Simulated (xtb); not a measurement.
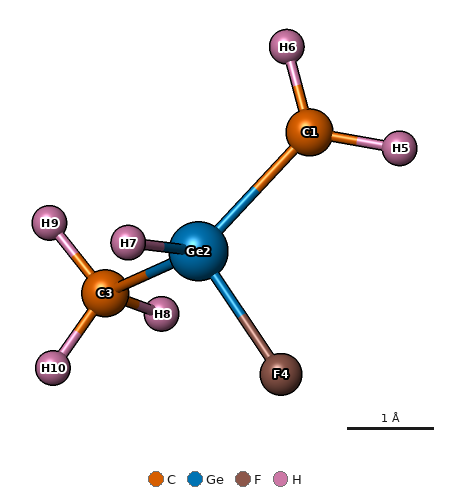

Figure 1. The structure as given in the input (ball-and-stick view, seen at a tilt; atoms are numbered from 1 in the order of the input). Sticks mark near contacts. Bond lengths as drawn: C–Ge 1.91 to 1.98 Å, C–H 1.07 to 1.09 Å, F–Ge 1.76 Å and Ge–H 1.51 Å.

## Frequency calculation of C₂H₆FGe (part 1 of 2)

C₂H₆FGe, multiplicity 2, SMILES [CH2][GeH]([CH3])[F], computed with GFN2-xTB (xtb 6.7.1 later snapshot).

The geometry was optimised with GFN2-xTB.

Input file (struc.xyz)
```
10
start
C     -1.12136     1.40539    -0.45315
Ge     0.15365    -0.00132    -0.63872
C      0.77015    -0.89066     1.01886
F     -0.71311    -1.25231    -1.52407
H     -2.09647     1.33780    -0.90105
H     -0.92216     2.29649     0.11305
H      1.28217     0.29332    -1.60542
H     -0.08838    -1.24428     1.58344
H      1.33774    -0.20302     1.63757
H      1.39777    -1.74141     0.76948
```

File xtb.inp
```
$hess
   step=0.05
$end
```

Command:
```bash
xtb struc.xyz --chrg 0 -u 1 --hess --gfn 2 -I xtb.inp > xtb.out 2> xtb.err
```

Log
```
* xtb version 6.7.1
   ID    Z sym.   atoms
    1    6 C      1, 3
    2   32 Ge     2
    3    9 F      4
    4    1 H      5-10

           -------------------------------------------------
          |                Calculation Setup                |
           -------------------------------------------------

          program call               : xtb struc.xyz --chrg 0 -u 1 --hess --gfn 2 -I xtb.inp
          coordinate file            : struc.xyz
          omp threads                :                     1

           -------------------------------------------------
          |                 G F N 2 - x T B                 |
           -------------------------------------------------

      * Hamiltonian:
        H0-scaling (s, p, d)           1.850000    2.230000    2.230000
        zeta-weighting                 0.500000
      * Dispersion:
        s8                             2.700000
        a1                             0.520000
        a2                             5.000000
        s9                             5.000000
      * Repulsion:
        kExp                           1.500000    1.000000
        rExp                           1.000000
      * Coulomb:
        alpha                          2.000000
        third order                    shell-resolved
        anisotropic                    true
        a3                             3.000000
        a5                             4.000000
        cn-shift                       1.200000
        cn-exp                         4.000000
        max-rad                        5.000000

          ...................................................
          :                      SETUP                      :
          :.................................................:
          :  # basis functions                  28          :
          :  # atomic orbitals                  27          :
          :  # shells                           15          :
          :  # electrons                        25          :
          :  max. iterations                   250          :
          :  Hamiltonian                  GFN2-xTB          :
          :  restarted?                      false          :
          :  GBSA solvation                  false          :
          :  PC potential                    false          :
          :  electronic temp.          300.0000000     K    :
          :  accuracy                    1.0000000          :
          :  -> integral cutoff          0.2500000E+02      :
          :  -> integral neglect         0.1000000E-07      :
          :  -> SCF convergence          0.1000000E-05 Eh   :
          :  -> wf. convergence          0.1000000E-03 e    :
          :  Broyden damping             0.4000000          :
          :  net charge                          0          :
          :  unpaired electrons                  1          :
          ...................................................

 iter      E             dE          RMSdq      gap      omega  full diag
   1    -13.7859490 -0.137859E+02  0.609E+00    4.34       0.0  T
   2    -13.6752645  0.110684E+00  0.746E+00    8.15       1.0  T
   3    -14.0577596 -0.382495E+00  0.248E+00    6.28       1.0  T
   4    -14.0469590  0.108006E-01  0.126E+00    6.74       1.0  T
   5    -14.0599789 -0.130199E-01  0.336E-01    6.26       1.0  T
   6    -14.0601320 -0.153163E-03  0.274E-01    6.24       1.0  T
   7    -14.0602356 -0.103580E-03  0.295E-02    6.25       1.1  T
   8    -14.0602429 -0.728596E-05  0.223E-02    6.26       1.4  T
   9    -14.0602448 -0.186336E-05  0.758E-03    6.26       4.2  T
  10    -14.0602448 -0.352373E-07  0.119E-03    6.26      26.7  T
  11    -14.0602448 -0.783928E-09  0.768E-04    6.26      41.2  T
  12    -14.0602448 -0.263661E-09  0.696E-05    6.26     454.6  T

   *** convergence criteria satisfied after 12 iterations ***

         #    Occupation            Energy/Eh            Energy/eV
      -------------------------------------------------------------
         1        2.0000           -0.7671992             -20.8766
       ...           ...                  ...                  ...
         7        2.0000           -0.4880814             -13.2814
         8        2.0000           -0.4694027             -12.7731
         9        2.0000           -0.4679843             -12.7345
        10        2.0000           -0.4654155             -12.6646
        11        2.0000           -0.4330690             -11.7844
        12        2.0000           -0.4279876             -11.6461
        13        1.0000           -0.3598063              -9.7908 (HOMO)
        14                         -0.1298923              -3.5345 (LUMO)
        15                         -0.0688931              -1.8747
        16                         -0.0445838              -1.2132
        17                         -0.0117862              -0.3207
        18                          0.0992740               2.7014
       ...                                ...                  ...
        27                          1.0739724              29.2243
      -------------------------------------------------------------
                  HL-Gap            0.2299141 Eh            6.2563 eV
             Fermi-level           -0.3193731 Eh           -8.6906 eV

 SCC (total)                   0 d,  0 h,  0 min,  0.004 sec
 SCC setup                      ...        0 min,  0.000 sec (  1.566%)
 Dispersion                     ...        0 min,  0.000 sec (  1.036%)
 classical contributions        ...        0 min,  0.000 sec (  0.192%)
 integral evaluation            ...        0 min,  0.001 sec ( 12.823%)
 iterations                     ...        0 min,  0.002 sec ( 57.451%)
 molecular gradient             ...        0 min,  0.001 sec ( 24.891%)
 printout                       ...        0 min,  0.000 sec (  1.730%)

         :::::::::::::::::::::::::::::::::::::::::::::::::::::
         ::                     SUMMARY                     ::
         :::::::::::::::::::::::::::::::::::::::::::::::::::::
         :: total energy             -13.945228506606 Eh    ::
         :: gradient norm              0.000030625036 Eh/a0 ::
         :: HOMO-LUMO gap              6.256280248994 eV    ::
         ::.................................................::
         :: SCC energy               -14.060239253457 Eh    ::
         :: -> isotropic ES            0.013075111702 Eh    ::
         :: -> anisotropic ES          0.001312471643 Eh    ::
         :: -> anisotropic XC          0.005734285709 Eh    ::
         :: -> dispersion             -0.004482603656 Eh    ::
         :: repulsion energy           0.115010746851 Eh    ::
         :: add. restraining           0.000000000000 Eh    ::
         :: total charge              -0.000000000000 e     ::
         :::::::::::::::::::::::::::::::::::::::::::::::::::::

           -------------------------------------------------
          |                Numerical Hessian                |
           -------------------------------------------------
step length          :   0.05000
SCC accuracy         :   0.30000
Hessian scale factor :   1.00000
frozen atoms in %    :   0.00000    0
RMS gradient         :   0.00003
estimated CPU  time      0.00 min

writing file <hessian>, containing the non-mass-weighted Hessian matrix in atomic units (Eₕ/Bohr²).

 projected vibrational frequencies (cm⁻¹)
eigval :       -0.00    -0.00    -0.00    -0.00     0.00     0.00
eigval :       68.91    74.85   149.91   175.37   181.07   437.88
eigval :      466.89   559.99   592.60   606.24   650.89   677.59
eigval :      771.98   798.91  1296.71  1330.29  1439.68  1443.15
eigval :     1863.34  3021.03  3026.63  3035.01  3094.73  3142.28
           -------------------------------------------------
          |                Property Printout                |
           -------------------------------------------------

    * Orbital Energies and Occupations

         #    Occupation            Energy/Eh            Energy/eV
      -------------------------------------------------------------
         1        2.0000           -0.7671987             -20.8765
         2        2.0000           -0.6361497             -17.3105
         3        2.0000           -0.5903681             -16.0647
         4        2.0000           -0.5683904             -15.4667
         5        2.0000           -0.4930748             -13.4172
         6        2.0000           -0.4889484             -13.3050
         7        2.0000           -0.4880811             -13.2814
         8        2.0000           -0.4694023             -12.7731
         9        2.0000           -0.4679838             -12.7345
        10        2.0000           -0.4654150             -12.6646
        11        2.0000           -0.4330689             -11.7844
        12        2.0000           -0.4279873             -11.6461
        13        1.0000           -0.3598062              -9.7908 (HOMO)
        14                         -0.1298918              -3.5345 (LUMO)
        15                         -0.0688927              -1.8747
        16                         -0.0445833              -1.2132
        17                         -0.0117858              -0.3207
        18                          0.0992746               2.7014
        19                          0.1331390               3.6229
        20                          0.1704135               4.6372
        21                          0.1815107               4.9392
        22                          0.1901439               5.1741
        23                          0.2038538               5.5471
        24                          0.2643123               7.1923
       ...                                ...                  ...
        27                          1.0739727              29.2243
      -------------------------------------------------------------
                  HL-Gap            0.2299144 Eh            6.2563 eV
             Fermi-level           -0.3193729 Eh           -8.6906 eV

     #   Z          covCN         q      C6AA      α(0)
     1   6          2.747    -0.127    31.200     9.146
     2  32          3.430     0.246   171.864    23.799
     3   6          3.660    -0.142    23.557     6.964
     4   9          0.715    -0.301    12.340     4.148
     5   1          0.926     0.080     1.978     2.199
     6   1          0.926     0.062     2.181     2.309
     7   1          0.934     0.003     3.000     2.708
     8   1          0.925     0.063     2.160     2.298
     9   1          0.925     0.050     2.320     2.382
    10   1          0.925     0.065     2.142     2.289

 Mol. C6AA /au·bohr⁶  :       1285.214640
 Mol. C8AA /au·bohr⁸  :      51266.127446
 Mol. α(0) /au        :         58.243336

Wiberg/Mayer (AO) data.
largest (>0.10) Wiberg bond orders for each atom
```

Run time: the xtb run behind this (10 atoms in its input) took 0.22 s on one thread of Arm Neoverse V1. The host was shared with other jobs, which can slow a run.
